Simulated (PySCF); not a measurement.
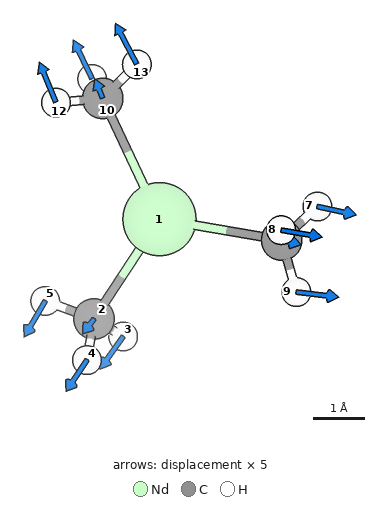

This is a relaxation of C3H9Nd (charge −1). The starting structure is drawn; blue arrows show the displacements, magnified 5 times. The two geometries are superimposed by the best rigid fit.

Style: ball-and-stick. Shown at a tilt.

These are results of PySCF, RKS PBE0, Nd lcecp-0-SVP with ECP50, C def2-SVP, H def2-SVP; non-relativistic Hamiltonian with scalar-relativistic core potentials; density fitting, not measurements. (symmetry kept (C3h))

**Atoms of which element are displaced furthest, and by how much?**

Hydrogen: up to 0.19 Å, against 0.09 Å for carbon.

**What happened in the run?**

The largest moves after the best rigid fit, 0.19 Å, are those of H atoms. Largest moves by element: H 0.19 Å, C 0.09 Å. Nd stays in place. Some distances before and after: C–Nd 2.662 → 2.753 Å, C–H 1.090 → 1.114 Å. Bond angles that change, for instance: H–C–H 109.5° → 104.1°, Nd–C–H 109.5° → 114.6°, H–C–H 109.5° → 104.6°. Over 8 geometry steps the energy falls by 0.251 eV. Largest force component: 0.82 eV/Å at the start, 0.0033 eV/Å at the end. The run took 48 s on 2 threads of Intel(R) Xeon(R) Platinum 8488C (Sapphire Rapids), with other jobs on the host, peak memory 1.6 GiB.

Limits of the set-up: the basis has no diffuse functions, which an anion needs.
